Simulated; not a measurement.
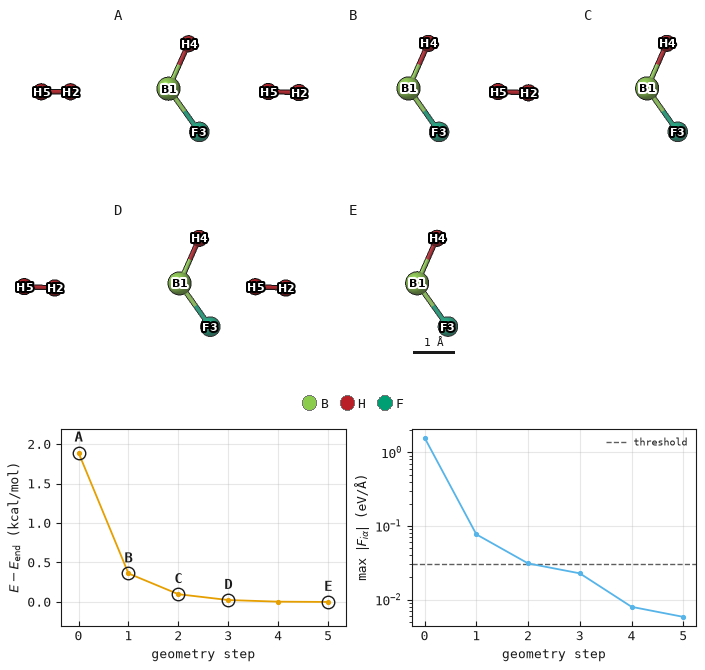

Frames of a relaxation of BH$_{3}$F (multiplicity 2), marked on the history of the run. Style: ball-and-stick. Shown face on.

The run prepares an end point of a later path (reaction) calculation, from a guessed geometry.

Computed with UKS B3LYP-D4/def2-TZVP.

Input
```yaml
crystal:
  periodic: [false, false, false]
  atoms:
    - { symbol: B, position_ang: [0.045743, -0.000194, -0.335311] }
    - { symbol: H, position_ang: [-0.005456, 0.000584, 2.061265] }
    - { symbol: F, position_ang: [1.144944, 2.6e-05, -1.037284] }
    - { symbol: H, position_ang: [-1.030184, 2.6e-05, -0.876536] }
    - { symbol: H, position_ang: [-0.042447, -0.000442, 2.772867] }
magnetization:
  spin_polarized: true
  initial_magnetization: 1
basis:
  gaussian: { orbitals: def2-TZVP }
hamiltonian:
  xc: b3lyp
  dispersion: d4
relax:
  f_tol: 0.03
  max_steps: 50
```

Command:
```bash
dft run input.yaml --threads 2 --pin off --max-ram 3072MiB --backend cpu --events-out ev --progress --plain --runs-dir out
```

Describe the path.

Answer. Over 5 geometry steps the energy falls by 1.89 kcal/mol. The largest force component goes from 1.6 to 0.0058 eV/Å. H5 moves most after the best rigid fit: 0.51 Å. Largest moves by element: H 0.51 Å, B 0.33 Å, F 0.33 Å. Near-neighbour distances that change, for instance: H2–H5 0.713 → 0.745 Å. The run took 5 s on 2 threads of Arm Neoverse V2, with other jobs on the host, peak memory 0.12 GiB. From step 0 to 1: H5 moves most (0.19 Å), energy −1.53 kcal/mol. From step 1 to 2: H atoms move most (0.13 Å), energy −0.26 kcal/mol. From step 2 to 3: H atoms move most (0.09 Å), energy −0.07 kcal/mol. From step 3 to 5: H atoms move most (0.10 Å), energy −0.02 kcal/mol.

Limits of the set-up: the start holds two separate molecules, 2.4 Å apart at their closest, whose relative position is a soft coordinate.
